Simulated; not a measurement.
Single-point calculation, with input and output: LaSi2 (charge +10)

LaSi2 (6 atoms in the cell, total charge +10), computed with DFT, PBE, plane waves, PAW, no spin polarisation.

The structure was built on a prototype by a generator; it need not be a known phase. Some settings of this run were made unusual or wrong on purpose.

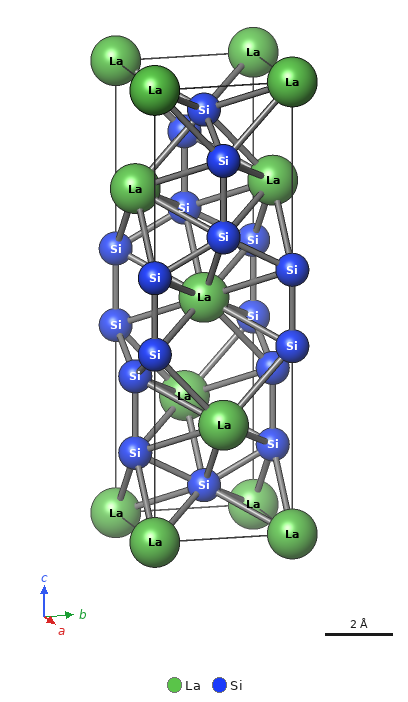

Fig. 1: The structure (ball-and-stick view of the cell 2 times as large as that of the calculation, set on its symmetry axes, seen slightly off an axis). An atom can appear more than once, as a periodic image. Near neighbours in the periodic cell (some may lie outside the picture): La has 12 Si at 3.13 to 3.24 Å; Si has 6 La at 3.13 to 3.24 Å and 3 Si at 2.34 to 2.41 Å.

## The input
```yaml
crystal:
  lattice:
    - [-2.134452916564, 2.134452916564, 6.913995983918]
    - [2.134452916564, -2.134452916564, 6.913995983918]
    - [2.134452916564, 2.134452916564, -6.913995983918]
  atoms:
    - { symbol: La, position: [6.481823609568e-20, 6.481823609568e-20, -2.708881364759e-34] }
    - { symbol: La, position: [0.75, 0.25, 0.5] }
    - { symbol: Si, position: [0.4154563898091, 0.4154563898091, -2.483000806783e-34] }
    - { symbol: Si, position: [0.1654563898091, 0.6654563898091, 0.5] }
    - { symbol: Si, position: [0.3345436101909, 0.8345436101909, 0.5] }
    - { symbol: Si, position: [0.5845436101909, 0.5845436101909, -3.486430405242e-34] }
basis:
  ecutwfc: 420
  ecutrho_ratio: 4
kpoints:
  mp_grid: { grid: [8, 8, 8] }
hamiltonian:
  xc: pbe
scf:
  occupations: { method: gaussian, width: 0.05 }
  max_iter: 50
output:
  forces: true
  stress: true
total_charge: 10
```

Machine: 8 threads of Arm Neoverse V1, 24 GiB of memory available, shared host.

Run as:
```bash
dft run input.yaml --threads 8 --pin off --max-ram 12288MiB --backend cpu --events-out ev --progress --plain --runs-dir out
```

## The program's output
```
basis.fft_grid_basis auto: the FFT boxes are laid along the combinations [[1, 0, 1], [0, 1, 1], [0, 0, 1]] of the cell's own vectors, 4.269, 4.269 and 7.544 Å long. The dense box has 30×30×54 points. Along the cell's own vectors, as sized, it would have 54×54×54, 3.24 times as many. Of the 16 symmetry operations that the crystal satisfies within crystal.symmetry.tolerance (time reversal apart; of a slab, those that keep its plane) the dense box along the cell's own vectors carries 16, and the one as laid loses 12 of those. basis.fft_grid_basis: typed keeps the cell's own vectors: state it where this run's energies or levels are differenced outside the engine with another run's, or held beside a run that keeps those vectors.
Engine: dft, aarch64-unknown-linux-gnu
Pseudopotentials: kind: paw
Pseudopotential: La, paw, valence charge 11, recommended cutoff 420 eV (normal), La.paw
Pseudopotential: Si, paw, valence charge 4, recommended cutoff 420 eV (normal), Si.paw
Functional definition: PBE
  parameter kappa = 0.804
  parameter beta = 0.06672455060314922
  exchange = pbe_x(kappa = kappa, mu = beta*pi^2/3)
  correlation = pbe_c(beta = beta)
Crystal: 6 atoms, lattice volume = 125.998 Å³
Basis set: ecut = 420 eV, 2463 PW (Γ), FFT grids on a1+a3, a2+a3, a3, exchange–correlation on 60×60×108 points (8 copies of the dense FFT grid, shifted against one another)
Bands: 20, of which v1, the nominal top of the filled ones, is band 14 counted from 1 (13 counted from 0)
Symmetry: 16 space group operations
Space group: I41/amd (ITA 141), of the structure as read, at distance tolerance 5.0e-5 Å
k-points: 59 of 512
Non-local potential: La, projectors of the file, l = 0: 3, l = 1: 2, l = 2: 2, l = 3: 3
Non-local potential: Si, projectors of the file, l = 0: 2, l = 1: 2, l = 2: 2
PAW form: soft (Blöchl's): semilocal exchange-correlation on the pseudo side does not see the compensation charge
PAW one-centre angular grid: La, 590 points (default); XC on 64 Gauss nodes
PAW one-centre angular grid: Si, 110 points (default); XC on 64 Gauss nodes
Initial density: superposition of atomic densities (neutral atoms scaled as one to the charged cell's electrons: chi_scale 0, normalization atom), corrected by the library's trained network
Initial wavefunctions: pseudopotential atomic-orbital guess
Functional: x = pbe(κ = 0.804, μ = 0.2195149727645171), c = pbe(β = 0.06672455060314922)
SCF iter   1: F=—  HF=-15216.758676 eV  |F-HF|=—  |Δ(HF+E_count)|=         —  Δρ=6.44e-1  dr2=8.53e2  ethr=1.77e-3  ⟨swp⟩=5.1  Hψ=14511  notcnv=0
automatic band count: the SCF goes on with 26 bands, as 20 were too few: the levels above may hold too much charge
preconditioner: auto → Kerker (q_TF=auto, 2.123 Å⁻¹)  [metal: Δε(μ)=0.000 eV  Ē_g=8.604 eV  σ=0.050 eV  W_gap=0.00  n_scr=24 (ndim 8)  ℏωp=16.2 eV  f_vac=0.000  D(μ)=257.57/eV (n_scr^D=15158)]
SCF iter   2: F=—  HF=-15156.011024 eV  |F-HF|=—  |Δ(HF+E_count)|=    6.07e1  Δρ=1.00e-1  dr2=2.90e1  ethr=1.77e-3  ⟨swp⟩=4.5  Hψ=5484  notcnv=0  defer=1
SCF iter   3: F=—  HF=-15151.825569 eV  |F-HF|=—  |Δ(HF+E_count)|=    4.19e0  Δρ=5.33e-2  dr2=8.57e0  ethr=1.77e-3  ⟨swp⟩=7.0  Hψ=6184  notcnv=0  defer=3
SCF iter   4: F=—  HF=-15149.774608 eV  |F-HF|=—  |Δ(HF+E_count)|=    2.05e0  Δρ=3.33e-2  dr2=2.31e0  ethr=1.77e-3  ⟨swp⟩=6.5  Hψ=4788  notcnv=0  defer=417
SCF iter   5: F=—  HF=-15149.455846 eV  |F-HF|=—  |Δ(HF+E_count)|=   3.19e-1  Δρ=2.76e-2  dr2=1.34e0  ethr=1.77e-3  ⟨swp⟩=5.8  Hψ=3240  notcnv=0  defer=438
SCF iter   6: F=—  HF=-15149.105741 eV  |F-HF|=—  |Δ(HF+E_count)|=   3.50e-1  Δρ=1.82e-2  dr2=5.85e-1  ethr=1.77e-3  ⟨swp⟩=6.4  Hψ=2902  notcnv=0  defer=444
SCF iter   7: F=—  HF=-15148.973059 eV  |F-HF|=—  |Δ(HF+E_count)|=   1.33e-1  Δρ=1.38e-2  dr2=3.49e-1  ethr=1.77e-3  ⟨swp⟩=3.3  Hψ=2045  notcnv=0  defer=448
SCF iter   8: F=—  HF=-15148.851480 eV  |F-HF|=—  |Δ(HF+E_count)|=   1.22e-1  Δρ=8.44e-3  dr2=1.32e-1  ethr=1.25e-3  ⟨swp⟩=4.5  Hψ=2255  notcnv=0  defer=448
SCF iter   9: F=—  HF=-15148.781638 eV  |F-HF|=—  |Δ(HF+E_count)|=   6.98e-2  Δρ=1.80e-3  dr2=6.88e-3  ethr=4.72e-4  ⟨swp⟩=4.2  Hψ=2723  notcnv=0  defer=449
SCF iter  10: F=—  HF=-15148.778535 eV  |F-HF|=—  |Δ(HF+E_count)|=   3.10e-3  Δρ=1.46e-4  dr2=3.74e-5  ethr=2.46e-5  ⟨swp⟩=3.0  Hψ=2530  notcnv=0  defer=447
SCF iter  11: F=—  HF=-15148.778549 eV  |F-HF|=—  |Δ(HF+E_count)|=   1.40e-5  Δρ=4.07e-5  dr2=2.54e-6  ethr=1.34e-7  ⟨swp⟩=2.0  Hψ=2315  notcnv=0  defer=447
SCF iter  12: F=—  HF=-15148.778552 eV  |F-HF|=—  |Δ(HF+E_count)|=   3.46e-6  Δρ=9.84e-6  dr2=2.11e-7  ethr=9.08e-9  ⟨swp⟩=2.1  Hψ=1766  notcnv=0  defer=447
SCF iter  13: F=-15148.778552 eV  HF=-15148.778552 eV  |F-HF|=1.74e-8  |Δ(HF+E_count)|=   2.68e-7  Δρ=2.97e-6  dr2=1.24e-8  ethr=4.50e-10  ⟨swp⟩=17.4  Hψ=13950  notcnv=0
SCF 1 converged in 13 iterations: F = -15148.778552 eV  dr2 = 1.24e-8
  greatest PAW one-centre occupation: 0.969 electrons in one spin orbital (limit 2), on the La atom at site 1 (counted from 0), in its partial waves of l = 0
```

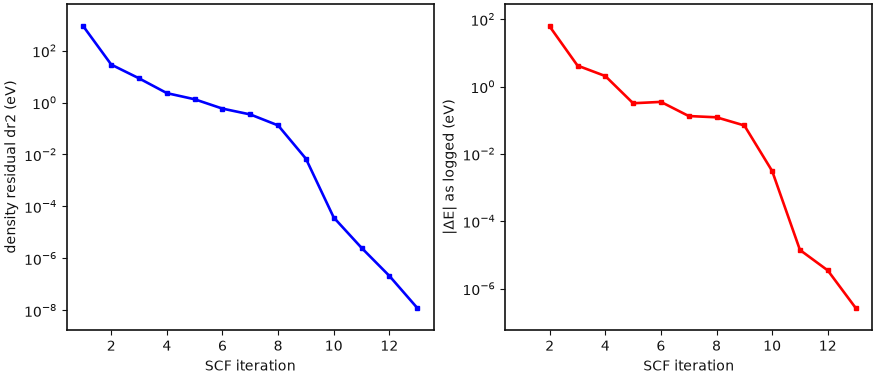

Fig. 2: Convergence of the self-consistent field: density residual dr2 and size of the energy change against the SCF iteration. The residual falls at every step.

```
SCF converged after 13 iterations
Free energy (F): -15148.778552 eV
Harris-Foulkes:  -15148.778552 eV  (|F-HF|=1.74e-8)
Internal energy: -15148.776386 eV  (E = F + TS)
E sigma→0 (E₀):  -15148.777469 eV
Entropy (-TS):   -0.002166 eV (-0.361 meV/atom)
Fermi energy:    9.304036 eV
--- Per-component energies (eV) ---
  E_band       = -62.978321
  E_kinetic    = 418.021937
  E_local      = -690.010813  (includes V_loc(G=0)·N_el)
  E_nonlocal   = 258.017952
  E_hartree    = 220.037843
  E_xc         = -409.148723
  E_vxc        = -364.688834  (∫ρ·V_xc dr)
  E_paw        = -12870.109626  (= ΣΔE_a)
  E_vpaw       = -124.394967  (= ΣTr[D̂ρ^β])
  E_aug_tail   = 0.000026  (compensation charges beyond the density's cutoff)
  E_ewald      = -2075.584981
  E_smearing   = -0.002166  (= −TS)
  E_closure    = -0.000000  (closes the sum)
  E_deformation_potential = 190.033811  (in the stress; not in F)
  Σ components = -15148.778552   (vs F -15148.778552, Δ=0.00e0)
--- Forces (eV/Å), atoms counted from 1 ---
  atom   1  La     0.00000000     0.00000000     0.00000000
  atom   2  La     0.00000000    -0.00000000     0.00000000
  atom   3  Si     0.00000000     0.00000000     0.31868248
  atom   4  Si    -0.00000000    -0.00000000     0.31868248
  atom   5  Si    -0.00000000    -0.00000000    -0.31868248
  atom   6  Si     0.00000000    -0.00000000    -0.31868248
  max |Σ_I F_I| component: 5.55e-17 eV/Å
--- Stress (GPa, compression-positive) ---
       86.491221      -0.000000       0.000000
       -0.000000      86.491221       0.000000
        0.000000      -0.000000      91.302325
  P = ⅓ Tr σ = 88.0949 GPa (880.949 kbar)
```

## What the run reported

| quantity | value |
| --- | --- |
| outcome | converged |
| space group (tolerance 0.01 Å) | I4₁/amd (141) |
| electrons treated | 28 |
| free energy | −15148.7786 eV |
| Fermi energy | 9.304 eV |
| pressure | 88.09 GPa |
| largest force (length of the vector) | 0.319 eV/Å |
| wall time | 4 s (CPU time 29 s) |
| peak memory | 0.63 GiB |

A setting was made wrong on purpose: a charge that the system can't hold (`total_charge`). The cell cannot bind or give up so many electrons; the background charge dominates. The program still converged, but the numbers can't be taken as results for the intended system. The cell is charged and computed with a neutralising background, so its energy and pressure depend on the cell and aren't those of a real crystal.
